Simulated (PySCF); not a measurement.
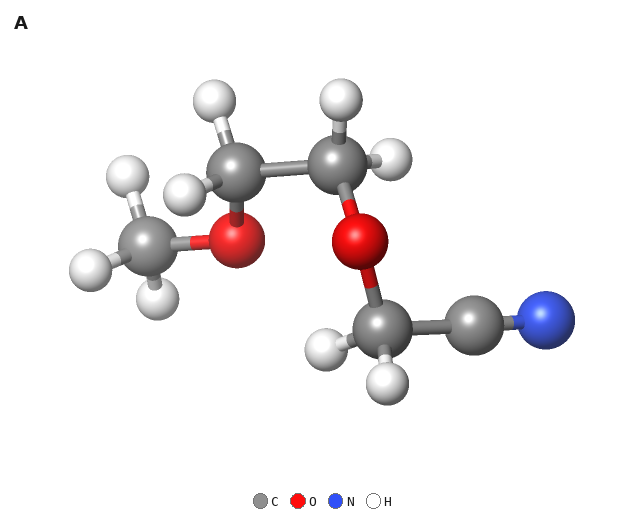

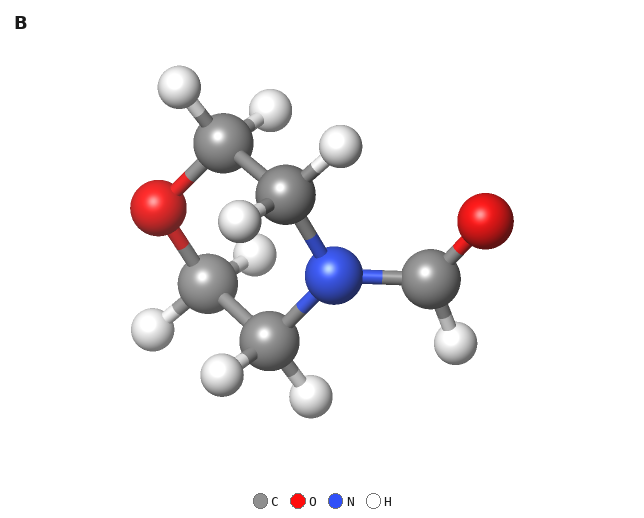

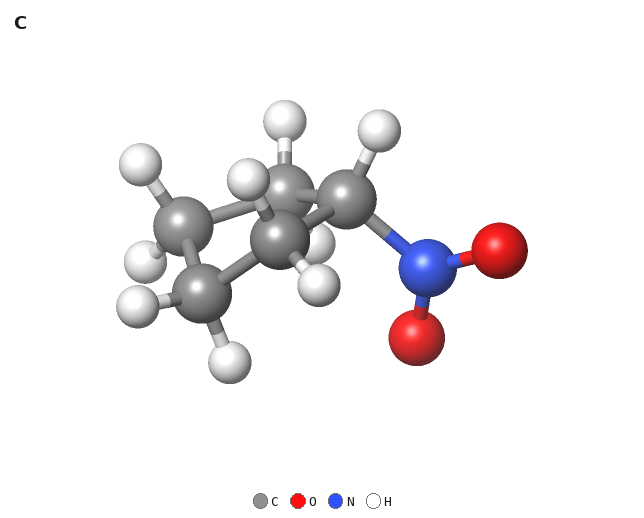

3 stationary structures of one formula. Geometries: GFN2-xTB. Electronic energies: PBE0/pcSseg-1 (PySCF 2.14.0), without zero-point energy. No frequency run is at hand to confirm each as a minimum. Each is one conformer, not always the lowest.

Question: How are they related?

Answer: They are constitutional isomers of C5H9NO2: A `COCCOCC#N`, B `O=CN1CCOCC1`, C `O=[N+]([O-])C1CCCC1`.

Question: Rank them by energy, lowest first.

Answer: B is lowest; A lies 1.659 eV above it, C lies 2.130 eV above it.

Timing: 3 timed runs behind this (PBE0/pcSseg-1 NMR shielding; inputs of 17 atoms) took 24 to 58 s of wall time each, on one thread (processor not recorded).
